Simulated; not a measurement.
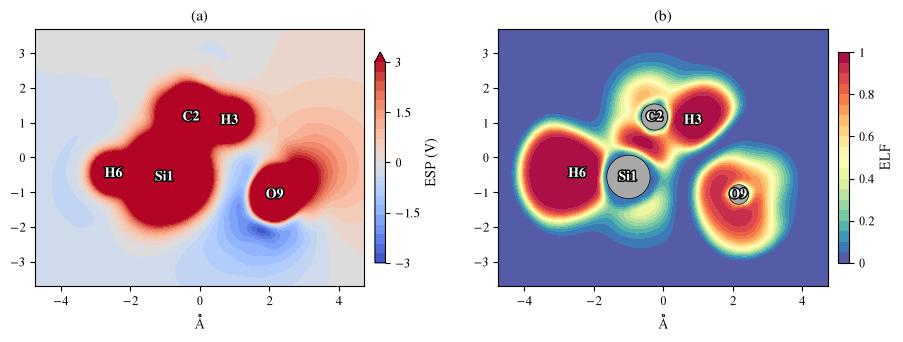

Figure 1: CH6Si···H2O. (a) molecular electrostatic potential; (b) electron localisation function on the plane of atoms Si1, C2 and H3. Grey discs cover the atomic cores in the ELF map.

The calculation used an electronic-structure code, RKS CAM-B3LYP/def2-SVP.

```yaml
atoms:
  - { symbol: Si, position_ang: [0.4548, 0.0526, 0.1085] }
  - { symbol: C, position_ang: [0.3309, -0.0547, 1.9808] }
  - { symbol: H, position_ang: [-0.7289, -0.0082, 2.2625] }
  - { symbol: H, position_ang: [0.7580, -0.9969, 2.3550] }
  - { symbol: H, position_ang: [0.8638, 0.7768, 2.4653] }
  - { symbol: H, position_ang: [1.8897, -0.0397, -0.3006] }
  - { symbol: H, position_ang: [-0.0702, 1.3475, -0.4012] }
  - { symbol: H, position_ang: [-0.2630, -1.0756, -0.5461] }
  - { symbol: O, position_ang: [-2.7012, 0.1942, 0.7118] }
  - { symbol: H, position_ang: [-3.0134, -0.6663, 1.0198] }
  - { symbol: H, position_ang: [-3.0850, 0.8223, 1.3363] }
```

> Read the bonding off the picture.

The section cuts through Si, C, H and O sites.
Si1···O9 (3.22 Å): the ELF dips to about 0 between them (a non-bonded, intermolecular contact).
C–Si (1.88 Å): the ELF peaks at about 1 between the atoms, as expected for a shared electron pair.
C–H (1.10 Å): the ELF climbs to about 1 towards the hydrogen, as it does in any bond to H: a covalent bond by its length.
Si–H (1.49 Å): the ELF climbs to about 1 towards the hydrogen.
The ELF also peaks beside O9, away from the bonds: lone-pair regions.
Outside the dense part of the complex the potential is most negative (−2.8 V) near O9.

The CAM-B3LYP/def2-SVP relaxation behind this (11 atoms in its input) took 37 s (wall time) on 2 threads of AMD EPYC 7R43 (Zen 3), with a peak memory of 0.2 GiB. The command was `dft run input.yaml --threads 2 --pin off --max-ram 3072MiB --backend cpu --events-out ev --progress --plain --runs-dir out`. The host was shared, and the program was a development build.
